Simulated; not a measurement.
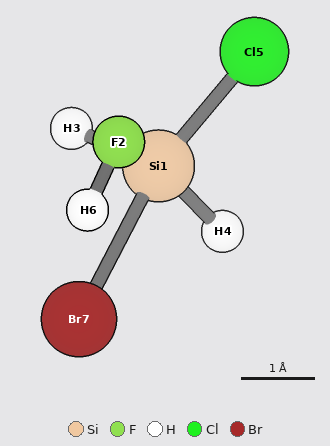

Fig. 1: The structure as given in the input (ball-and-stick view, seen at a tilt; atoms are numbered from 1 in the order of the input).

SiH₃BrClF: molecular dynamics (part 1 of 3)

- system: SiH₃BrClF
- method: RKS r2SCAN/def2-SVP

It belongs to a series of runs on one base structure; here: dynamics from the highest image of the converged band. Figures and captions count atoms from 1; the log counts them from 0 in places.

### The input
```yaml
crystal:
  periodic: [false, false, false]
  atoms:
    - { symbol: Si, position_ang: [-0.115516, 0.539135, 0.193179] }
    - { symbol: F, position_ang: [-0.155797, -1.40982, 0.38308] }
    - { symbol: H, position_ang: [-1.47239, 0.715919, -0.354422] }
    - { symbol: H, position_ang: [0.866568, 1.628267, -0.000821] }
    - { symbol: Cl, position_ang: [-0.236677, 0.583015, 2.276382] }
    - { symbol: H, position_ang: [0.233344, -1.561724, -0.572762] }
    - { symbol: Br, position_ang: [0.880368, -0.494688, -1.924739] }
basis:
  gaussian: { orbitals: def2-SVP }
hamiltonian:
  xc: r2scan
md:
  timestep: 0.5
  n_steps: 200
  ensemble: nve
  temperature: 100.0
  initial_velocities: maxwell_boltzmann
  seed: 2819
```

Machine: 2 threads of AMD EPYC (Zen 3), 16 GiB of memory available, shared host.

Command:
```bash
dft run input.yaml --threads 2 --pin off --max-ram 3072MiB --backend cpu --events-out ev --progress --plain --runs-dir out
```

### Log
```
Engine: dft, x86_64-unknown-linux-gnu
Functional definition: r2SCAN
  parameter k0 = 0.174
  parameter k1 = 0.065
  parameter a1 = 4.9479
  exchange = r2scan_x(k0 = k0, k1 = k1, a1 = a1)
  correlation = r2scan_c
1058 factors; their error is unknown
mean field evaluation 1: about -93193.0448 eV, gradient 2.4e1 eV
mean field evaluation 2: about -93192.1901 eV, gradient 3.5e1 eV
mean field evaluation 4: about -93194.0456 eV, gradient 1.9e0 eV
mean field evaluation 8: about -93194.0504 eV, gradient 1.1e-1 eV
mean field evaluation 16: about -93193.9458 eV, gradient 6.4e-5 eV
mean field -93193.94576613 eV, -3424.8143377801 hartree, gradient 1.4e-5 eV, S^2 0.000000; 0 other end points of the search recorded, 0 dependent functions left out
the calculation of the forces begins
reference -93193.94577348 eV, -3424.8143380502 hartree; 39, 39 occupied and 58, 58 virtual orbitals, 1058 factors
md step     0: t =     0.00 fs  T =   100.0 K  F+E_penalty+E_count = -93193.94576613 eV  E_kin = 0.064630 eV  conserved = -93193.88113613 eV  (27 SCF iters)
these checks for a lower state are left out or cut short: starts, cluster_reference, orbital_swaps, neighbouring_geometries, increment
1058 factors; their error is unknown
mean field -93193.94515555 eV, -3424.8143153418 hartree, gradient 1.1e-5 eV, S^2 0.000000; 0 other end points of the search recorded, 0 dependent functions left out
the calculation of the forces begins
reference -93193.94516291 eV, -3424.8143156120 hartree; 39, 39 occupied and 58, 58 virtual orbitals, 1058 factors
md step     1: t =     0.50 fs  T =    99.1 K  F+E_penalty+E_count = -93193.94515555 eV  E_kin = 0.064023 eV  conserved = -93193.88113261 eV  (31 SCF iters)
[... from here on the SCF iterations and repeated set-up lines of each step are left out, up to the last step ...]
md step     2: t =     1.00 fs  T =    96.4 K  F+E_penalty+E_count = -93193.94342503 eV  E_kin = 0.062304 eV  conserved = -93193.88112124 eV  (30 SCF iters)
md step     3: t =     1.50 fs  T =    92.3 K  F+E_penalty+E_count = -93193.94075683 eV  E_kin = 0.059653 eV  conserved = -93193.88110374 eV  (30 SCF iters)
md step     4: t =     2.00 fs  T =    87.2 K  F+E_penalty+E_count = -93193.93742824 eV  E_kin = 0.056345 eV  conserved = -93193.88108327 eV  (31 SCF iters)
md step     5: t =     2.50 fs  T =    81.5 K  F+E_penalty+E_count = -93193.93376438 eV  E_kin = 0.052701 eV  conserved = -93193.88106318 eV  (31 SCF iters)
md step     6: t =     3.00 fs  T =    75.9 K  F+E_penalty+E_count = -93193.93008347 eV  E_kin = 0.049037 eV  conserved = -93193.88104690 eV  (31 SCF iters)
md step     7: t =     3.50 fs  T =    70.6 K  F+E_penalty+E_count = -93193.92664362 eV  E_kin = 0.045607 eV  conserved = -93193.88103692 eV  (30 SCF iters)
md step     8: t =     4.00 fs  T =    65.9 K  F+E_penalty+E_count = -93193.92360342 eV  E_kin = 0.042569 eV  conserved = -93193.88103418 eV  (32 SCF iters)
md step     9: t =     4.50 fs  T =    61.8 K  F+E_penalty+E_count = -93193.92100525 eV  E_kin = 0.039967 eV  conserved = -93193.88103851 eV  (23 SCF iters)
md step    10: t =     5.00 fs  T =    58.4 K  F+E_penalty+E_count = -93193.91878195 eV  E_kin = 0.037734 eV  conserved = -93193.88104770 eV  (23 SCF iters)
md step    11: t =     5.50 fs  T =    55.3 K  F+E_penalty+E_count = -93193.91678789 eV  E_kin = 0.035729 eV  conserved = -93193.88105910 eV  (31 SCF iters)
md step    12: t =     6.00 fs  T =    52.3 K  F+E_penalty+E_count = -93193.91484315 eV  E_kin = 0.033774 eV  conserved = -93193.88106949 eV  (32 SCF iters)
md step    13: t =     6.50 fs  T =    49.1 K  F+E_penalty+E_count = -93193.91278324 eV  E_kin = 0.031707 eV  conserved = -93193.88107622 eV  (32 SCF iters)
md step    14: t =     7.00 fs  T =    45.5 K  F+E_penalty+E_count = -93193.91050220 eV  E_kin = 0.029425 eV  conserved = -93193.88107722 eV  (31 SCF iters)
md step    15: t =     7.50 fs  T =    41.6 K  F+E_penalty+E_count = -93193.90798310 eV  E_kin = 0.026911 eV  conserved = -93193.88107189 eV  (31 SCF iters)
md step    16: t =     8.00 fs  T =    37.5 K  F+E_penalty+E_count = -93193.90530899 eV  E_kin = 0.024248 eV  conserved = -93193.88106076 eV  (24 SCF iters)
md step    17: t =     8.50 fs  T =    33.4 K  F+E_penalty+E_count = -93193.90265486 eV  E_kin = 0.021610 eV  conserved = -93193.88104534 eV  (23 SCF iters)
md step    18: t =     9.00 fs  T =    29.8 K  F+E_penalty+E_count = -93193.90026250 eV  E_kin = 0.019234 eV  conserved = -93193.88102830 eV  (29 SCF iters)
md step    19: t =     9.50 fs  T =    26.9 K  F+E_penalty+E_count = -93193.89840130 eV  E_kin = 0.017389 eV  conserved = -93193.88101235 eV  (24 SCF iters)
md step    20: t =    10.00 fs  T =    25.3 K  F+E_penalty+E_count = -93193.89732363 eV  E_kin = 0.016323 eV  conserved = -93193.88100028 eV  (23 SCF iters)
md step    21: t =    10.50 fs  T =    25.1 K  F+E_penalty+E_count = -93193.89722036 eV  E_kin = 0.016226 eV  conserved = -93193.88099435 eV  (20 SCF iters)
md step    22: t =    11.00 fs  T =    26.6 K  F+E_penalty+E_count = -93193.89818496 eV  E_kin = 0.017189 eV  conserved = -93193.88099591 eV  (21 SCF iters)
md step    23: t =    11.50 fs  T =    29.7 K  F+E_penalty+E_count = -93193.90019237 eV  E_kin = 0.019187 eV  conserved = -93193.88100507 eV  (24 SCF iters)
md step    24: t =    12.00 fs  T =    34.2 K  F+E_penalty+E_count = -93193.90309703 eV  E_kin = 0.022076 eV  conserved = -93193.88102070 eV  (24 SCF iters)
md step    25: t =    12.50 fs  T =    39.6 K  F+E_penalty+E_count = -93193.90665111 eV  E_kin = 0.025611 eV  conserved = -93193.88104054 eV  (23 SCF iters)
md step    26: t =    13.00 fs  T =    45.6 K  F+E_penalty+E_count = -93193.91054021 eV  E_kin = 0.029479 eV  conserved = -93193.88106160 eV  (23 SCF iters)
md step    27: t =    13.50 fs  T =    51.6 K  F+E_penalty+E_count = -93193.91443075 eV  E_kin = 0.033350 eV  conserved = -93193.88108064 eV  (32 SCF iters)
md step    28: t =    14.00 fs  T =    57.1 K  F+E_penalty+E_count = -93193.91802079 eV  E_kin = 0.036926 eV  conserved = -93193.88109497 eV  (31 SCF iters)
md step    29: t =    14.50 fs  T =    61.9 K  F+E_penalty+E_count = -93193.92108436 eV  E_kin = 0.039982 eV  conserved = -93193.88110246 eV  (32 SCF iters)
md step    30: t =    15.00 fs  T =    65.6 K  F+E_penalty+E_count = -93193.92350277 eV  E_kin = 0.042400 eV  conserved = -93193.88110266 eV  (31 SCF iters)
md step    31: t =    15.50 fs  T =    68.4 K  F+E_penalty+E_count = -93193.92527389 eV  E_kin = 0.044178 eV  conserved = -93193.88109594 eV  (31 SCF iters)
md step    32: t =    16.00 fs  T =    70.3 K  F+E_penalty+E_count = -93193.92650120 eV  E_kin = 0.045416 eV  conserved = -93193.88108473 eV  (31 SCF iters)
md step    33: t =    16.50 fs  T =    71.6 K  F+E_penalty+E_count = -93193.92735979 eV  E_kin = 0.046288 eV  conserved = -93193.88107191 eV  (31 SCF iters)
md step    34: t =    17.00 fs  T =    72.7 K  F+E_penalty+E_count = -93193.92805022 eV  E_kin = 0.046989 eV  conserved = -93193.88106074 eV  (31 SCF iters)
md step    35: t =    17.50 fs  T =    73.8 K  F+E_penalty+E_count = -93193.92874776 eV  E_kin = 0.047694 eV  conserved = -93193.88105395 eV  (31 SCF iters)
md step    36: t =    18.00 fs  T =    75.1 K  F+E_penalty+E_count = -93193.92955902 eV  E_kin = 0.048506 eV  conserved = -93193.88105322 eV  (30 SCF iters)
md step    37: t =    18.50 fs  T =    76.5 K  F+E_penalty+E_count = -93193.93049546 eV  E_kin = 0.049437 eV  conserved = -93193.88105885 eV  (31 SCF iters)
md step    38: t =    19.00 fs  T =    78.0 K  F+E_penalty+E_count = -93193.93146901 eV  E_kin = 0.050399 eV  conserved = -93193.88106959 eV  (30 SCF iters)
md step    39: t =    19.50 fs  T =    79.3 K  F+E_penalty+E_count = -93193.93231079 eV  E_kin = 0.051228 eV  conserved = -93193.88108312 eV  (27 SCF iters)
md step    40: t =    20.00 fs  T =    80.0 K  F+E_penalty+E_count = -93193.93280735 eV  E_kin = 0.051711 eV  conserved = -93193.88109665 eV  (31 SCF iters)
md step    41: t =    20.50 fs  T =    79.9 K  F+E_penalty+E_count = -93193.93274571 eV  E_kin = 0.051639 eV  conserved = -93193.88110712 eV  (31 SCF iters)
md step    42: t =    21.00 fs  T =    78.7 K  F+E_penalty+E_count = -93193.93195869 eV  E_kin = 0.050846 eV  conserved = -93193.88111242 eV  (31 SCF iters)
md step    43: t =    21.50 fs  T =    76.2 K  F+E_penalty+E_count = -93193.93035991 eV  E_kin = 0.049249 eV  conserved = -93193.88111131 eV  (31 SCF iters)
md step    44: t =    22.00 fs  T =    72.5 K  F+E_penalty+E_count = -93193.92796402 eV  E_kin = 0.046860 eV  conserved = -93193.88110364 eV  (31 SCF iters)
md step    45: t =    22.50 fs  T =    67.8 K  F+E_penalty+E_count = -93193.92488919 eV  E_kin = 0.043799 eV  conserved = -93193.88109038 eV  (31 SCF iters)
md step    46: t =    23.00 fs  T =    62.3 K  F+E_penalty+E_count = -93193.92134252 eV  E_kin = 0.040269 eV  conserved = -93193.88107330 eV  (30 SCF iters)
md step    47: t =    23.50 fs  T =    56.5 K  F+E_penalty+E_count = -93193.91759181 eV  E_kin = 0.036537 eV  conserved = -93193.88105470 eV  (31 SCF iters)
md step    48: t =    24.00 fs  T =    50.9 K  F+E_penalty+E_count = -93193.91392863 eV  E_kin = 0.032891 eV  conserved = -93193.88103727 eV  (23 SCF iters)
md step    49: t =    24.50 fs  T =    45.8 K  F+E_penalty+E_count = -93193.91062790 eV  E_kin = 0.029605 eV  conserved = -93193.88102322 eV  (23 SCF iters)
md step    50: t =    25.00 fs  T =    41.6 K  F+E_penalty+E_count = -93193.90791152 eV  E_kin = 0.026897 eV  conserved = -93193.88101432 eV  (22 SCF iters)
md step    51: t =    25.50 fs  T =    38.5 K  F+E_penalty+E_count = -93193.90592041 eV  E_kin = 0.024909 eV  conserved = -93193.88101148 eV  (23 SCF iters)
md step    52: t =    26.00 fs  T =    36.6 K  F+E_penalty+E_count = -93193.90469975 eV  E_kin = 0.023685 eV  conserved = -93193.88101438 eV  (23 SCF iters)
md step    53: t =    26.50 fs  T =    35.9 K  F+E_penalty+E_count = -93193.90420102 eV  E_kin = 0.023179 eV  conserved = -93193.88102247 eV  (24 SCF iters)
md step    54: t =    27.00 fs  T =    36.0 K  F+E_penalty+E_count = -93193.90429713 eV  E_kin = 0.023263 eV  conserved = -93193.88103366 eV  (24 SCF iters)
md step    55: t =    27.50 fs  T =    36.8 K  F+E_penalty+E_count = -93193.90481272 eV  E_kin = 0.023767 eV  conserved = -93193.88104557 eV  (24 SCF iters)
md step    56: t =    28.00 fs  T =    37.9 K  F+E_penalty+E_count = -93193.90556129 eV  E_kin = 0.024505 eV  conserved = -93193.88105583 eV  (23 SCF iters)
md step    57: t =    28.50 fs  T =    39.2 K  F+E_penalty+E_count = -93193.90638368 eV  E_kin = 0.025321 eV  conserved = -93193.88106220 eV  (24 SCF iters)
md step    58: t =    29.00 fs  T =    40.4 K  F+E_penalty+E_count = -93193.90718171 eV  E_kin = 0.026118 eV  conserved = -93193.88106331 eV  (23 SCF iters)
md step    59: t =    29.50 fs  T =    41.6 K  F+E_penalty+E_count = -93193.90793956 eV  E_kin = 0.026881 eV  conserved = -93193.88105886 eV  (23 SCF iters)
md step    60: t =    30.00 fs  T =    42.8 K  F+E_penalty+E_count = -93193.90872861 eV  E_kin = 0.027679 eV  conserved = -93193.88104974 eV  (28 SCF iters)
md step    61: t =    30.50 fs  T =    44.3 K  F+E_penalty+E_count = -93193.90969340 eV  E_kin = 0.028656 eV  conserved = -93193.88103774 eV  (23 SCF iters)
md step    62: t =    31.00 fs  T =    46.4 K  F+E_penalty+E_count = -93193.91102126 eV  E_kin = 0.029995 eV  conserved = -93193.88102594 eV  (24 SCF iters)
md step    63: t =    31.50 fs  T =    49.3 K  F+E_penalty+E_count = -93193.91289836 eV  E_kin = 0.031881 eV  conserved = -93193.88101694 eV  (23 SCF iters)
md step    64: t =    32.00 fs  T =    53.3 K  F+E_penalty+E_count = -93193.91546474 eV  E_kin = 0.034451 eV  conserved = -93193.88101338 eV  (25 SCF iters)
md step    65: t =    32.50 fs  T =    58.4 K  F+E_penalty+E_count = -93193.91877454 eV  E_kin = 0.037758 eV  conserved = -93193.88101677 eV  (24 SCF iters)
md step    66: t =    33.00 fs  T =    64.6 K  F+E_penalty+E_count = -93193.92277313 eV  E_kin = 0.041746 eV  conserved = -93193.88102721 eV  (31 SCF iters)
md step    67: t =    33.50 fs  T =    71.6 K  F+E_penalty+E_count = -93193.92729652 eV  E_kin = 0.046253 eV  conserved = -93193.88104383 eV  (31 SCF iters)
md step    68: t =    34.00 fs  T =    79.0 K  F+E_penalty+E_count = -93193.93209119 eV  E_kin = 0.051028 eV  conserved = -93193.88106298 eV  (31 SCF iters)
md step    69: t =    34.50 fs  T =    86.3 K  F+E_penalty+E_count = -93193.93685746 eV  E_kin = 0.055775 eV  conserved = -93193.88108203 eV  (31 SCF iters)
md step    70: t =    35.00 fs  T =    93.1 K  F+E_penalty+E_count = -93193.94129742 eV  E_kin = 0.060199 eV  conserved = -93193.88109793 eV  (31 SCF iters)
md step    71: t =    35.50 fs  T =    99.1 K  F+E_penalty+E_count = -93193.94516472 eV  E_kin = 0.064056 eV  conserved = -93193.88110828 eV  (31 SCF iters)
md step    72: t =    36.00 fs  T =   104.0 K  F+E_penalty+E_count = -93193.94830322 eV  E_kin = 0.067192 eV  conserved = -93193.88111126 eV  (30 SCF iters)
md step    73: t =    36.50 fs  T =   107.6 K  F+E_penalty+E_count = -93193.95067013 eV  E_kin = 0.069563 eV  conserved = -93193.88110697 eV  (31 SCF iters)
md step    74: t =    37.00 fs  T =   110.2 K  F+E_penalty+E_count = -93193.95233725 eV  E_kin = 0.071241 eV  conserved = -93193.88109652 eV  (32 SCF iters)
md step    75: t =    37.50 fs  T =   112.0 K  F+E_penalty+E_count = -93193.95347395 eV  E_kin = 0.072392 eV  conserved = -93193.88108183 eV  (31 SCF iters)
md step    76: t =    38.00 fs  T =   113.3 K  F+E_penalty+E_count = -93193.95431530 eV  E_kin = 0.073250 eV  conserved = -93193.88106570 eV  (30 SCF iters)
md step    77: t =    38.50 fs  T =   114.6 K  F+E_penalty+E_count = -93193.95512004 eV  E_kin = 0.074069 eV  conserved = -93193.88105080 eV  (31 SCF iters)
md step    78: t =    39.00 fs  T =   116.2 K  F+E_penalty+E_count = -93193.95612717 eV  E_kin = 0.075088 eV  conserved = -93193.88103956 eV  (31 SCF iters)
md step    79: t =    39.50 fs  T =   118.3 K  F+E_penalty+E_count = -93193.95751703 eV  E_kin = 0.076483 eV  conserved = -93193.88103375 eV  (31 SCF iters)
md step    80: t =    40.00 fs  T =   121.2 K  F+E_penalty+E_count = -93193.95938355 eV  E_kin = 0.078349 eV  conserved = -93193.88103410 eV  (28 SCF iters)
md step    81: t =    40.50 fs  T =   124.8 K  F+E_penalty+E_count = -93193.96172222 eV  E_kin = 0.080682 eV  conserved = -93193.88104039 eV  (32 SCF iters)
md step    82: t =    41.00 fs  T =   129.0 K  F+E_penalty+E_count = -93193.96443505 eV  E_kin = 0.083384 eV  conserved = -93193.88105092 eV  (31 SCF iters)
md step    83: t =    41.50 fs  T =   133.5 K  F+E_penalty+E_count = -93193.96735395 eV  E_kin = 0.086290 eV  conserved = -93193.88106388 eV  (32 SCF iters)
md step    84: t =    42.00 fs  T =   138.0 K  F+E_penalty+E_count = -93193.97027523 eV  E_kin = 0.089199 eV  conserved = -93193.88107641 eV  (30 SCF iters)
md step    85: t =    42.50 fs  T =   142.2 K  F+E_penalty+E_count = -93193.97300389 eV  E_kin = 0.091918 eV  conserved = -93193.88108580 eV  (32 SCF iters)
md step    86: t =    43.00 fs  T =   145.9 K  F+E_penalty+E_count = -93193.97539826 eV  E_kin = 0.094308 eV  conserved = -93193.88109021 eV  (31 SCF iters)
md step    87: t =    43.50 fs  T =   149.0 K  F+E_penalty+E_count = -93193.97740540 eV  E_kin = 0.096319 eV  conserved = -93193.88108682 eV  (31 SCF iters)
md step    88: t =    44.00 fs  T =   151.7 K  F+E_penalty+E_count = -93193.97908837 eV  E_kin = 0.098012 eV  conserved = -93193.88107605 eV  (31 SCF iters)
md step    89: t =    44.50 fs  T =   154.1 K  F+E_penalty+E_count = -93193.98062725 eV  E_kin = 0.099568 eV  conserved = -93193.88105933 eV  (31 SCF iters)
md step    90: t =    45.00 fs  T =   156.7 K  F+E_penalty+E_count = -93193.98229975 eV  E_kin = 0.101261 eV  conserved = -93193.88103887 eV  (30 SCF iters)
md step    91: t =    45.50 fs  T =   160.0 K  F+E_penalty+E_count = -93193.98444198 eV  E_kin = 0.103423 eV  conserved = -93193.88101869 eV  (31 SCF iters)
md step    92: t =    46.00 fs  T =   164.6 K  F+E_penalty+E_count = -93193.98739112 eV  E_kin = 0.106389 eV  conserved = -93193.88100233 eV  (30 SCF iters)
md step    93: t =    46.50 fs  T =   170.9 K  F+E_penalty+E_count = -93193.99142697 eV  E_kin = 0.110434 eV  conserved = -93193.88099323 eV  (31 SCF iters)
md step    94: t =    47.00 fs  T =   179.1 K  F+E_penalty+E_count = -93193.99672037 eV  E_kin = 0.115728 eV  conserved = -93193.88099263 eV  (30 SCF iters)
md step    95: t =    47.50 fs  T =   189.2 K  F+E_penalty+E_count = -93194.00330712 eV  E_kin = 0.122306 eV  conserved = -93193.88100119 eV  (31 SCF iters)
md step    96: t =    48.00 fs  T =   201.3 K  F+E_penalty+E_count = -93194.01108738 eV  E_kin = 0.130071 eV  conserved = -93193.88101641 eV  (31 SCF iters)
md step    97: t =    48.50 fs  T =   214.8 K  F+E_penalty+E_count = -93194.01985930 eV  E_kin = 0.138825 eV  conserved = -93193.88103447 eV  (30 SCF iters)
md step    98: t =    49.00 fs  T =   229.5 K  F+E_penalty+E_count = -93194.02937555 eV  E_kin = 0.148324 eV  conserved = -93193.88105132 eV  (30 SCF iters)
md step    99: t =    49.50 fs  T =   245.0 K  F+E_penalty+E_count = -93194.03940911 eV  E_kin = 0.158346 eV  conserved = -93193.88106294 eV  (26 SCF iters)
md step   100: t =    50.00 fs  T =   261.1 K  F+E_penalty+E_count = -93194.04981469 eV  E_kin = 0.168748 eV  conserved = -93193.88106635 eV  (30 SCF iters)
md step   101: t =    50.50 fs  T =   277.8 K  F+E_penalty+E_count = -93194.06057116 eV  E_kin = 0.179510 eV  conserved = -93193.88106089 eV  (30 SCF iters)
md step   102: t =    51.00 fs  T =   295.1 K  F+E_penalty+E_count = -93194.07179312 eV  E_kin = 0.190746 eV  conserved = -93193.88104757 eV  (30 SCF iters)
md step   103: t =    51.50 fs  T =   313.6 K  F+E_penalty+E_count = -93194.08371097 eV  E_kin = 0.202681 eV  conserved = -93193.88102963 eV  (29 SCF iters)
md step   104: t =    52.00 fs  T =   333.6 K  F+E_penalty+E_count = -93194.09662002 eV  E_kin = 0.215608 eV  conserved = -93193.88101187 eV  (29 SCF iters)
md step   105: t =    52.50 fs  T =   355.6 K  F+E_penalty+E_count = -93194.11080827 eV  E_kin = 0.229809 eV  conserved = -93193.88099933 eV  (30 SCF iters)
md step   106: t =    53.00 fs  T =   379.8 K  F+E_penalty+E_count = -93194.12647809 eV  E_kin = 0.245482 eV  conserved = -93193.88099643 eV  (29 SCF iters)
md step   107: t =    53.50 fs  T =   406.4 K  F+E_penalty+E_count = -93194.14367810 eV  E_kin = 0.262672 eV  conserved = -93193.88100598 eV  (30 SCF iters)
```

The r2SCAN/def2-SVP dynamics run behind this (7 atoms in its input) needed 7.4 min on 2 threads of AMD EPYC 7R13 (Zen 3). The machine was shared, so the time is rough. The program was a development build.
